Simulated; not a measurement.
**BCl2FH4Si2: single point in a Gaussian basis in Python**

A script is to give a single point in a Gaussian basis; the system is BCl2FH4Si2. SMILES: F[SiH](Cl)B([SiH3])Cl.

Computed with an electronic-structure code through its Python package. Level of theory: revpbe0/def2-SVP.

### 1 Starting point

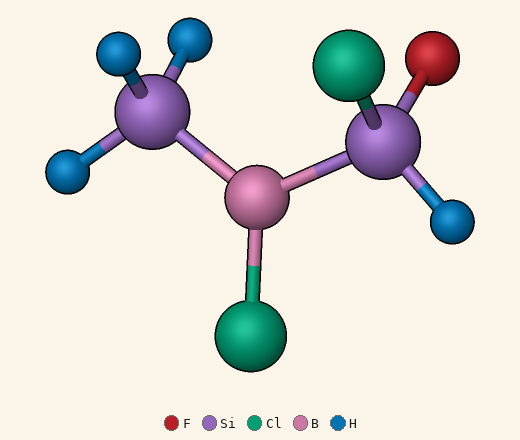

The starting structure, viewed from a chosen angle; fluorine red, silicon purple, chlorine teal, boron pink, hydrogen blue.

No structure file is read: the coordinates are typed or built in the script.

### 2 The code

Contents of energy.py:

```python
"""Single point of BCl2FH4Si2."""

import dft as az
from ase import Atoms

atoms = Atoms(["F", "Si", "Cl", "B", "Si", "Cl", "H", "H", "H", "H"], positions=[
    [-1.7475, -1.1769, 1.4012],
    [-1.204, 0.4167, 1.1044],
    [0.0913, 0.9525, 2.6233],
    [-0.1918, 0.4607, -0.5969],
    [1.266, -0.7145, -0.8925],
    [-0.83, 1.5938, -1.9377],
    [-2.2901, 1.3777, 1.072],
    [1.8334, -0.4828, -2.2369],
    [0.852, -2.0915, -0.6739],
    [2.3039, -0.3868, 0.1401],
])
molecule = az.Crystal.molecule_from_ase(atoms)

base = molecule.calculation()
base = base.basis(gaussian="def2-SVP")
base = base.functional("revpbe0")
outcome = base.run(threads=1)
data = outcome.report

print("reference energy %16.6f eV" % data["reference_energy_ev"])
print("total energy     %16.6f eV" % data["free_energy_ev"])
print("occupied orbitals outside the frozen core (up, down):", data["n_occupied"], " frozen:", data["n_frozen"], " virtual:", data["n_virtual"])

state = data["mean_field"]["state"]
print(f"mean field: {state['energy']['hartree']:.7f} Ha, <S^2> = {abs(state['spin_squared']):.4f}, stability: {state.get('stability', {}).get('kind')}")
```

### 3 The run

Started as:

```bash
> python energy.py
```

The log of the run:

```text
reference energy    -44237.564743 eV
total energy        -44237.564743 eV
occupied orbitals outside the frozen core (up, down): [40, 40]  frozen: 0  virtual: [80, 80]
mean field: -1625.7005190 Ha, <S^2> = 0.0000, stability: minimum
```

It took 5 s on 1 thread of Arm Neoverse V2, shared host; peak memory 0.35 GiB.

### 4 Size and end state of the run

From the engine's report, whether the script printed it or not:

```csv
item,value
SCF cycles in all,18
orbitals,120
total energy (eV),-44237.56474
```

### 5 The same input on the command line

Run from a file, the same calculation prints its log.

Contents of input.yaml:

```yaml
crystal:
  periodic: [false, false, false]
  atoms:
    - { symbol: F, position_ang: [-1.7475, -1.1769, 1.4012] }
    - { symbol: Si, position_ang: [-1.204, 0.4167, 1.1044] }
    - { symbol: Cl, position_ang: [0.0913, 0.9525, 2.6233] }
    - { symbol: B, position_ang: [-0.1918, 0.4607, -0.5969] }
    - { symbol: Si, position_ang: [1.266, -0.7145, -0.8925] }
    - { symbol: Cl, position_ang: [-0.83, 1.5938, -1.9377] }
    - { symbol: H, position_ang: [-2.2901, 1.3777, 1.072] }
    - { symbol: H, position_ang: [1.8334, -0.4828, -2.2369] }
    - { symbol: H, position_ang: [0.852, -2.0915, -0.6739] }
    - { symbol: H, position_ang: [2.3039, -0.3868, 0.1401] }
basis:
  gaussian: { orbitals: def2-SVP }
hamiltonian:
  xc: revpbe0
```

Started as:

```bash
> dft run input.yaml --threads 1 --pin off --max-ram 4096MiB --backend cpu --events-out ev --progress --plain --runs-dir out
```

The log of the run:

```text
Warning: RAYON_NUM_THREADS=1 ignored (pool sized by the plan → 1); use --threads N
Engine: dft, aarch64-unknown-linux-gnu
Functional definition: revPBE0
  parameter a = 0.25
  parameter kappa = 1.245
  parameter beta = 0.06672455060314922
  exchange = (1 - a)*pbe_x(kappa = kappa, mu = beta*pi^2/3) + a*exact_x
  correlation = pbe_c(beta = beta)
1125 factors; integrals over basis functions are off by at most 1.2e-3 eV
mean field evaluation 1: about -44235.8893 eV, gradient 2.9e1 eV
mean field evaluation 2: about -44233.9628 eV, gradient 4.7e1 eV
mean field evaluation 4: about -44237.4963 eV, gradient 1.8e0 eV
mean field evaluation 8: about -44237.5645 eV, gradient 2.5e-1 eV
mean field evaluation 16: about -44237.5647 eV, gradient 3.5e-5 eV
mean field -44237.56470835 eV, -1625.7005177334 hartree, gradient 3.5e-5 eV, S^2 0.000000; 0 other end points of the search recorded, 0 dependent functions left out
reference -44237.56474282 eV, -1625.7005190003 hartree; 40, 40 occupied and 80, 80 virtual orbitals, 1125 factors
Total energy: -44237.56474282 eV, -1625.7005190003 hartree
```

It took 4.6 s on 1 thread of Arm Neoverse V2, shared host; peak memory 0.27 GiB.

Script and command line differ by 0.000 meV in the energy.

### 6 Outcome

| quantity | value |
| --- | --- |
| total energy | -44237.5647 eV |

In words: The run converged in 18 cycles with 120 orbitals. The geometry is a force-field or estimated start, not a minimum of this method, and the basis set is short of its limit.
